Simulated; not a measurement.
## HgH2 (model cell, started as rutile): phonon inputs changed

Wanted: the effect of changed and faulty phonon settings on HgH2 (model cell, started as rutile).

Main program and level: unnamed code; DFT PBE, scalar-relativistic, plane waves, PAW.

The structure was built from a prototype and need not be the compound's stable phase.

In doubt: the program warns that the response may not be converged on this k-mesh, which bears on the force constants and all frequencies.

### 1. The starting structure

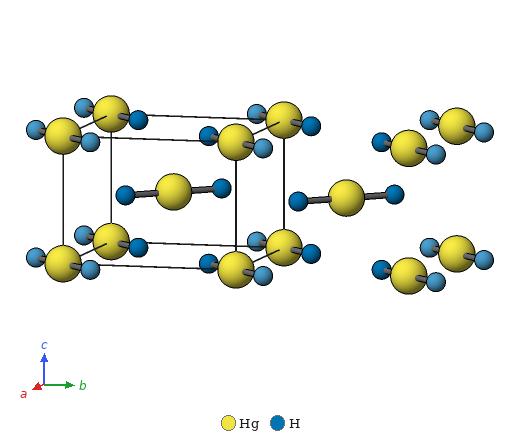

The cell as given, slightly off an axis (mercury yellow, hydrogen blue). 1×2×1 cells are drawn. Some periodic images of atoms are drawn too.

### 2. Phonons on a q mesh

The cell comes from relaxations at this level that are not shown. The mesh has a single point along some directions, so zone-edge points there are not solved. Linear response on a 1×1×2 q mesh gives force constants as far as a supercell of that size would.

Contents of input.yaml:

```yaml
crystal:
  lattice:
    - [5.4046810823, 0.0, 0.0]
    - [0.0, 5.4046810823, 0.0]
    - [0.0, 0.0, 3.8764841897]
  atoms:
    - { symbol: Hg, position: [0.0, 0.0, 0.0] }
    - { symbol: Hg, position: [0.5, 0.5, 0.5] }
    - { symbol: H, position: [0.2176283079, 0.2176283079, 0.0] }
    - { symbol: H, position: [0.7823716921, 0.7823716921, 0.0] }
    - { symbol: H, position: [0.7176283079, 0.2823716921, 0.5] }
    - { symbol: H, position: [0.2823716921, 0.7176283079, 0.5] }
kpoints:
  mp_grid: { grid: [4, 4, 6] }
hamiltonian:
  xc: pbe
scf:
  occupations: { method: fixed }
output:
  eigenvalues: true
phonons:
  method: dfpt
  dielectric: true
  rigid_motions: translations
  raman: true
  qmesh: [1, 1, 2]
  temperatures: { t_max: 1000, t_step: 50 }
  qpath:
    path:
      - [[0.0, 0.0, 0.0], [0.0, 0.5, 0.0], [0.5, 0.5, 0.0], [0.0, 0.0, 0.0], [0.0, 0.0, 0.5], [0.0, 0.5, 0.5], [0.5, 0.5, 0.5], [0.0, 0.0, 0.5]]
      - [[0.0, 0.5, 0.0], [0.0, 0.5, 0.5]]
      - [[0.5, 0.5, 0.0], [0.5, 0.5, 0.5]]
    npoints: 10
```

Run with:

```sh
$ dft run input.yaml --threads 8 --pin off --max-ram 14336MiB --backend cpu --events-out ev --progress --plain --runs-dir out
```

Numbers of over 12 decimals in the logs are rounded to 6 here.

What it wrote:

```text
Warning: phonons: the dynamical matrix that this run interpolates holds no multipole term above the dipole-dipole one, and a site of this crystal is no centre of inversion, so its interpolated transverse optical and acoustic branches and sound speeds can stay off near Gamma, and the density of states and the thermodynamics with them. What a run solves at a wave vector of phonons.qpoints, Gamma apart, where the deck admits one, is free of this, and under fd what a larger phonons.supercell samples
Engine: dft, aarch64-unknown-linux-gnu
Pseudopotentials: kind: paw
Pseudopotential: Hg, paw, valence charge 20, recommended cutoff 420 eV (normal), Hg.paw
Pseudopotential: H, paw, valence charge 1, recommended cutoff 420 eV (normal), H.paw
Functional definition: PBE
  parameter kappa = 0.804
  parameter beta = 0.066725
  exchange = pbe_x(kappa = kappa, mu = beta*pi^2/3)
  correlation = pbe_c(beta = beta)
Crystal: 6 atoms, lattice volume = 113.234 Å³
Basis set: ecut = 420 eV, 2193 PW (Γ), exchange–correlation on 80×80×60 points (8 copies of the dense FFT grid, shifted against one another)
Bands: 28, of which v1, the nominal top of the filled ones, is band 22 counted from 1 (21 counted from 0)
Symmetry: 16 space group operations
k-points: 52 of 96 (irreducible under 1 space group operation, time reversal used)
Non-local potential: Hg, projectors of the file, l = 0: 3, l = 1: 2, l = 2: 2, l = 3: 1
Non-local potential: H, projectors of the file, l = 0: 2, l = 1: 1
PAW form: soft (Blöchl's): semilocal exchange-correlation on the pseudo side does not see the compensation charge
PAW one-centre angular grid: Hg, 590 points (default); XC on 64 Gauss nodes
PAW one-centre angular grid: H, 110 points (default); XC on 64 Gauss nodes
Initial density: superposition of atomic densities (neutral atoms: chi_scale 0, normalization atom), corrected by the library's trained network
Initial wavefunctions: pseudopotential atomic-orbital guess
Functional: x = pbe(κ = 0.804, μ = 0.219515), c = pbe(β = 0.066725)
SCF iter   1: F=—  HF=-27688.637872 eV  |F-HF|=—  |Δ(HF+E_count)|=         —  Δρ=2.96e-3  dr2=1.28e-2  ethr=1.77e-3  ⟨swp⟩=4.8  Hψ=5108  notcnv=0  defer=193
preconditioner: auto → Resta (q_TF=auto, 2.331 Å⁻¹)  ε∞=4.0  [insulator: Δε(μ)=2.973 eV  Ē_g=10.601 eV  n_scr=30 (ndim 8)  ℏωp=18.5 eV  f_vac=0.210  ε∞_Penn≈4.0]
SCF iter   2: F=—  HF=-27688.638122 eV  |F-HF|=—  |Δ(HF+E_count)|=   2.51e-4  Δρ=1.26e-3  dr2=1.93e-3  ethr=2.90e-5  ⟨swp⟩=2.1  Hψ=2710  notcnv=0  defer=206
SCF iter   3: F=—  HF=-27688.638495 eV  |F-HF|=—  |Δ(HF+E_count)|=   3.73e-4  Δρ=4.24e-4  dr2=3.15e-4  ethr=4.38e-6  ⟨swp⟩=2.0  Hψ=2004  notcnv=0  defer=206
SCF iter   4: F=—  HF=-27688.638759 eV  |F-HF|=—  |Δ(HF+E_count)|=   2.64e-4  Δρ=1.20e-4  dr2=2.15e-5  ethr=7.17e-7  ⟨swp⟩=2.0  Hψ=2196  notcnv=0  defer=206
SCF iter   5: F=—  HF=-27688.638798 eV  |F-HF|=—  |Δ(HF+E_count)|=   3.88e-5  Δρ=2.96e-5  dr2=1.05e-6  ethr=4.89e-8  ⟨swp⟩=2.0  Hψ=2128  notcnv=0  defer=138
SCF iter   6: F=—  HF=-27688.638805 eV  |F-HF|=—  |Δ(HF+E_count)|=   7.64e-6  Δρ=7.26e-6  dr2=6.78e-8  ethr=2.40e-9  ⟨swp⟩=2.1  Hψ=2103  notcnv=0  defer=94
SCF iter   7: F=—  HF=-27688.638805 eV  |F-HF|=—  |Δ(HF+E_count)|=   8.76e-8  Δρ=2.04e-6  dr2=5.01e-9  ethr=1.54e-10  ⟨swp⟩=2.1  Hψ=2100  notcnv=0  defer=94
SCF iter   8: F=—  HF=-27688.638805 eV  |F-HF|=—  |Δ(HF+E_count)|=   7.65e-9  Δρ=2.95e-7  dr2=1.20e-10  ethr=1.14e-11  ⟨swp⟩=2.0  Hψ=2090  notcnv=0  defer=94
SCF iter   9: F=-27688.638805 eV  HF=-27688.638805 eV  |F-HF|=3.64e-12  |Δ(HF+E_count)|=  2.15e-10  Δρ=5.83e-8  dr2=4.83e-12  ethr=1.00e-12  ⟨swp⟩=11.7  Hψ=8240  notcnv=0
SCF 1 converged in 9 iterations: F = -27688.638805 eV  dr2 = 4.83e-12
  greatest PAW one-centre occupation: 1.000 electrons in one spin orbital (limit 2), on the Hg atom at site 1 (counted from 0), in its partial waves of l = 0
DFPT response loops at Γ: preconditioner auto → none (the input reference at scf.mixing.eps_inf says where Resta's filter doesn't serve); β = 0.50; Broyden in place of MSR1
── the response to a field inside a basis, on 8×8×10 k-points: an SCF that follows is theirs, and a resumed run solves both again ──
Bands: 23, of which v1, the nominal top of the filled ones, is band 22 counted from 1 (21 counted from 0)
k-points: 50
Initial density: handed on by an earlier stage of this run
Initial wavefunctions: pseudopotential atomic-orbital guess (no wavefunctions were taken with the density)
Eigensolver: Dense (50 Hₖ)
SCF iter   1: F=—  HF=-27688.631230 eV  |F-HF|=—  |Δ(HF+E_count)|=         —  Δρ=1.92e-4  dr2=7.01e-6  ethr=1.00e-1
preconditioner: auto → Resta (q_TF=auto, 2.331 Å⁻¹)  ε∞=5.9  [insulator: Δε(μ)=2.960 eV  Ē_g=8.309 eV  n_scr=30 (ndim 8)  ℏωp=18.5 eV  f_vac=0.205  ε∞_Penn≈5.9]
SCF iter   2: F=—  HF=-27688.631238 eV  |F-HF|=—  |Δ(HF+E_count)|=   8.62e-6  Δρ=1.00e-4  dr2=1.88e-6  ethr=1.59e-8
SCF iter   3: F=—  HF=-27688.631242 eV  |F-HF|=—  |Δ(HF+E_count)|=   3.94e-6  Δρ=1.10e-5  dr2=4.47e-8  ethr=4.28e-9
SCF iter   4: F=—  HF=-27688.631242 eV  |F-HF|=—  |Δ(HF+E_count)|=   6.09e-8  Δρ=1.72e-6  dr2=2.91e-9  ethr=1.02e-10
SCF iter   5: F=-27688.631242 eV  HF=-27688.631242 eV  |F-HF|=9.09e-11  |Δ(HF+E_count)|=   3.39e-9  Δρ=2.29e-7  dr2=6.67e-11  ethr=6.61e-12
SCF 1 converged in 5 iterations: F = -27688.631242 eV  dr2 = 6.67e-11
DFPT response loops at Γ: mixed as the last ones told, above
DFPT response loops at Γ: mixed as the last ones told, above
WARN: field response: ε∞ stands inside a basis, on 8×8×10 points; the force constants stand on the 4×4×6 k-mesh, whose period is 12.99 times the interband length at k = (0.0000, -0.5000, 0.0000), direct gap 4.451 eV, under 14: take them and everything formed from them as unconverged, and compare with a denser kpoints.mp_grid
NSCF: frozen V_eff on 24 k-points
NSCF: frozen V_eff on 80 k-points
DFPT response loops at q = (0, 0, -0.5) (fractional): mixed as the last ones told, above
SCF converged after 9 iterations
Free energy (F): -27688.638805 eV
Harris-Foulkes:  -27688.638805 eV  (|F-HF|=3.64e-12)
Internal energy: -27688.638805 eV  (E = F + TS)
E sigma→0 (E₀):  -27688.638805 eV
Fermi energy:    2.224802 eV
--- Per-component energies (eV) ---
  E_band       = -1205.108808
  E_kinetic    = 1258.860931
  E_local      = -7535.734820  (includes V_loc(G=0)·N_el)
  E_nonlocal   = 147.167843
  E_hartree    = 3188.892923
  E_xc         = -475.408657
  E_vxc        = -568.821726  (∫ρ·V_xc dr)
  E_paw        = -19889.575659  (= ΣΔE_a)
  E_vpaw       = -884.363939  (= ΣTr[D̂ρ^β])
  E_aug_tail   = -0.002976  (compensation charges beyond the density's cutoff)
  E_ewald      = -4382.838390
[...]
ε⁰ (static dielectric tensor: ions relaxed, cell fixed):
        6.417617    -0.000000     0.000000
       -0.000000     6.417617    -0.000000
        0.000000    -0.000000     3.466117
  ε⁰ − ε∞ (ionic part):
        2.475798    -0.000000     0.000000
       -0.000000     2.475798    -0.000000
        0.000000    -0.000000     0.234578
  softest optical mode at Γ: 20.70 cm⁻¹; the repairs (sum rule, projections) moved no ω² at Γ by more than (3.50 cm⁻¹)²
  Born effective charges Z* (e; rows j = field, columns β = displacement):
    site 0:
         1.30325    0.18539    0.00000
         0.18539    1.30325    0.00000
         0.00000    0.00000    0.51702
    site 1:
         1.30325   -0.18539    0.00000
        -0.18539    1.30325    0.00000
         0.00000    0.00000    0.51702
    site 2:
        -0.65162   -0.40188    0.00000
        -0.40188   -0.65162    0.00000
         0.00000    0.00000   -0.25851
    site 3:
        -0.65162   -0.40188    0.00000
        -0.40188   -0.65162    0.00000
         0.00000    0.00000   -0.25851
    site 4:
        -0.65162    0.40188    0.00000
         0.40188   -0.65162    0.00000
         0.00000    0.00000   -0.25851
    site 5:
        -0.65162    0.40188    0.00000
         0.40188   -0.65162    0.00000
         0.00000    0.00000   -0.25851
  Z* charge neutrality: 1.042e-3 e pre-enforcement
  solved inside a basis spanned on kpoints, on 8×8×10 k-points transformed towards the longest dipole: ε∞ is read to err by 1.0e-2, Z* by 2.1e-2 e (field_mesh: kpoints solves on kpoints); Z* is corrected for what the basis lacks
  Raman tensors (in the event stream and the table raman_tensors.tsv): an entry may err by 1.1e-2 Å², one of the second-order susceptibility by 1.9e-19 pm/V (basis, points and sum rule); their sum over the sites missed zero by 3.553e-15 Å² ahead of its enforcement
  optical modes at Γ without the LO–TO term, one row a degenerate level:
      ω (cm⁻¹)  modes    IR ((D/Å)²/amu)  static Raman (Å⁴/amu)  depolarisation
         20.70      1             0.0000                 0.0000               —
         32.34      2             0.2275                 0.0000               —
        153.43      1             0.0000                77.6325           0.750
        181.54      2             0.0000              2416.3374           0.750
        316.81      1             0.0000                 0.0000               —
        704.41      1             6.1795                 0.0000               —
        734.32      2             7.5133                 0.0000               —
        757.45      1             0.0000                 0.0000               —
       1787.63      2           100.3752                 0.0000               —
       1920.92      1             0.0000             17634.2757           0.036
       1944.40      1             0.0000              8506.6220           0.750
  optical modes at Γ + LO–TO along q̂ = [1.0000, 0.0000, 0.0000]:
      ω (cm⁻¹)  modes    IR ((D/Å)²/amu)  static Raman (Å⁴/amu)  depolarisation
         20.70      1             0.0000                 0.0000               —
         32.34      1             0.1138                 0.0000               —
         39.20      1             0.0926                 0.0000               —
        153.43      1             0.0000                77.6325           0.750
        181.54      2             0.0000              2416.3374           0.750
        316.81      1             0.0000                 0.0000               —
        704.41      1             6.1795                 0.0000               —
        734.32      1             3.7567                 0.0000               —
        745.45      1             3.1610                 0.0000               —
        757.45      1             0.0000                 0.0000               —
       1787.63      1            50.1876                 0.0000               —
       1853.91      1            50.8044                 0.0000               —
       1920.92      1             0.0000             17634.2757           0.036
       1944.40      1             0.0000              8506.6220           0.750
  optical modes at Γ + LO–TO along q̂ = [0.0000, 1.0000, 0.0000]:
      ω (cm⁻¹)  modes    IR ((D/Å)²/amu)  static Raman (Å⁴/amu)  depolarisation
         20.70      1             0.0000                 0.0000               —
         32.34      1             0.1138                 0.0000               —
         39.20      1             0.0926                 0.0000               —
        153.43      1             0.0000                77.6325           0.750
        181.54      2             0.0000              2416.3374           0.750
        316.81      1             0.0000                 0.0000               —
        704.41      1             6.1795                 0.0000               —
        734.32      1             3.7567                 0.0000               —
        745.45      1             3.1610                 0.0000               —
        757.45      1             0.0000                 0.0000               —
       1787.63      1            50.1876                 0.0000               —
       1853.91      1            50.8044                 0.0000               —
       1920.92      1             0.0000             17634.2757           0.036
       1944.40      1             0.0000              8506.6220           0.750
  optical modes at Γ + LO–TO along q̂ = [0.0000, 0.0000, 1.0000]:
      ω (cm⁻¹)  modes    IR ((D/Å)²/amu)  static Raman (Å⁴/amu)  depolarisation
         20.70      1             0.0000                 0.0000               —
         32.34      2             0.2275                 0.0000               —
        153.43      1             0.0000                77.6325           0.750
        181.54      2             0.0000              2416.3374           0.750
        316.81      1             0.0000                 0.0000               —
        729.53      1             6.1795                 0.0000               —
        734.32      2             7.5133                 0.0000               —
        757.45      1             0.0000                 0.0000               —
       1787.63      2           100.3752                 0.0000               —
       1920.92      1             0.0000             17634.2757           0.036
       1944.40      1             0.0000              8506.6220           0.750
--- Phonons (arbitrary-q DFPT): 2 irreducible q on the 1×1×2 mesh ---
  q = [0.0000, 0.0000, 0.0000] (star 1, of the zone-centre solve; hermiticity 1.20e-7, symmetrization 6.51e-8): -0.00 -0.00 0.00 20.70 32.34 32.34 153.43 181.54 181.54 316.81 704.41 734.32 734.32 757.45 1787.63 1787.63 1920.92 1944.40
  q = [0.0000, 0.0000, -0.5000] (star 1, 4 solved perturbations in 136 linear systems a pass and spin channel, the states on 40 of 96 k-point pairs; hermiticity 1.60e-7, symmetrization 1.48e-12): 8.91 8.91 25.68 25.68 27.38 27.38 189.81 189.81 245.75 245.75 738.08 738.08 742.72 742.72 1803.48 1803.48 1933.81 1933.81
  sum rule: each row above includes the acoustic sum rule's correction from the zone centre's row sums; it moved no ω² by more than (1.98 cm⁻¹)²
  mesh force constants: q→R imaginary residual 0.00e0; ASR residual 3.016e-5 → 0.000e0 eV/Å²; symmetrization residual 8.882e-15 eV/Å²
  interpolated dispersion: 94 rows × 18 modes
  density of states and harmonic sums: on the 12×12×16 q-mesh, interpolated from the force constants of a 1×1×2 supercell (with the dipole–dipole term)
  largest difference from the sums on the solved wave vectors: F 3.63e-1 eV, S 4.60e-4 and C_V 9.43e-5 eV/K
  zero-point energy: 0.708443 eV/cell   skipped modes (ω ≤ 0): 110, of them read as no rigid motion or as one in doubt: 107 (3.967e-1 modes/cell left out, lowest -19.01 cm⁻¹)   left out of the sums: 2.21e-2 of the cell's modes: C_V's classical limit lies that fraction below 3 k_B per atom; for a crystal, a wire or a layer, F and S can be off by more, and a phonons.interpolated_qmesh denser along its periods is the remedy for the sampling
```

Wall time 2.1 min (8 threads of Arm Neoverse V2, shared host); peak memory 2.3 GiB; 15 min of CPU time.

A gap read on the k-mesh alone can miss the band edges.

This step gave:

| Quantity | Value |
| --- | --- |
| gap on the k-mesh | 2.991 eV |
| volume per atom | 18.87 Å³ |
| sum-rule residual before enforcement | 3.02e-5 eV/Å² |
| miss of the charge sum rule | 0.001042 e |
| estimated error of the dielectric tensor | 0.01048 |
| estimated error of the Born charges | 0.02075 e |
| point group | 4/mmm |
| highest optical mode at the zone centre (no LO-TO term) | 1944 cm⁻¹ |
| lowest optical zone-centre mode | 20.7 cm⁻¹ |
| mean high-frequency dielectric constant | 3.705 |
| largest Born charge (third of the trace) | 1.041 e |
| mean static dielectric constant | 5.434 |
| top of the zone-centre spectrum with the field | 1944 cm⁻¹ |
| lowest mode on the q mesh (acoustic modes at Γ apart) | 8.91 cm⁻¹ |
| highest frequency at a solved wavevector (no LO-TO term at Γ) | 1944 cm⁻¹ |

Frequencies (cm⁻¹) solved at each irreducible wavevector; negative means imaginary. Frequencies by wavevector, by row:

| q in reciprocal lattice units | star | mode 1 | mode 2 | mode 3 | mode 4 | mode 16 | mode 17 | mode 18 |
| --- | --- | --- | --- | --- | --- | --- | --- | --- |
| 0 0 0 | 1 | 0 | 0 | 0 | 20.7 | 1788 | 1921 | 1944 |
| 0 0 -0.5 | 1 | 8.9 | 8.9 | 25.7 | 25.7 | 1804 | 1934 | 1934 |

Symmetry leaves 2 wavevectors to solve. The lowest mode among them, the acoustic zeros apart, lies at q = (0, 0, -0.5) and is real, 8.9 cm⁻¹.

The log warns of the k mesh: “the force constants stand on the 4×4×6 k-mesh, whose period is 12.99 times the interband length at k = (0.0000, -0.5000, 0.0000), direct gap 4.451 eV, under 14: take them and everything formed from them as unconverged”.

(Part 1 of 2 ends here.)

[Logs are printed without paths, hosts, clocks, repeated set-up lines and the standing remarks that a program may print on its own settings, such as how far it seeks lower states.]

[Hosts, paths, dates, database ids (printed as entryN), source tags and the programs' standing remarks are cut or masked in the printed files.]
